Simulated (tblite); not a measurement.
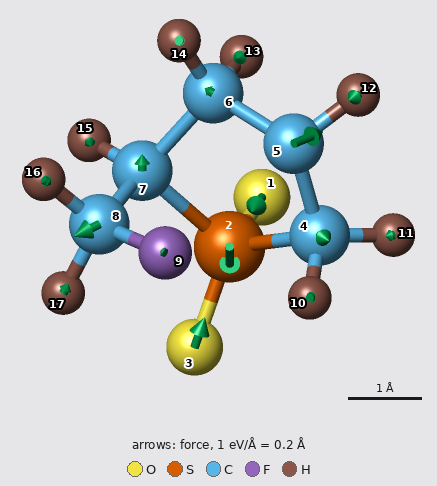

Starting geometry of C5H8FO2S (multiplicity 2) with the computed forces as green arrows. The picture is a ball-and-stick view, seen at a tilt.

These are results of GFN2-xTB geometry optimisation, gas phase in tblite, not measurements. 

> Is this structure relaxed? If not, where do the atoms go?

It isn't relaxed: the largest force vector, on S2, is 4.48 eV/Å. The final displacements have little in common with the starting forces (cosine between the two patterns 0.15). The atom that moves furthest after the best rigid fit is H13 (0.94 Å). By element the largest moves are H 0.94 Å, C 0.69 Å, F 0.38 Å, O 0.31 Å, S 0.14 Å. Among the contacts that change: S2–C4 1.781 → 1.876 Å, S2–C7 1.784 → 1.860 Å, O1–S2 1.499 → 1.436 Å, C4–C5 1.496 → 1.440 Å. Bond angles that change, for instance: C4–C5–H12 108.7° → 121.3°, C6–C5–H12 108.6° → 119.3°, S2–C7–C6 97.0° → 103.6°. Over 107 geometry steps the energy falls by 18.8 kcal/mol.

Cost: the GFN2-xTB geometry optimisation behind this (17 atoms in its input) needed 0.77 s on one thread of Arm Neoverse V1, with a peak memory of 0.18 GiB. The host was shared, so the time is rough.
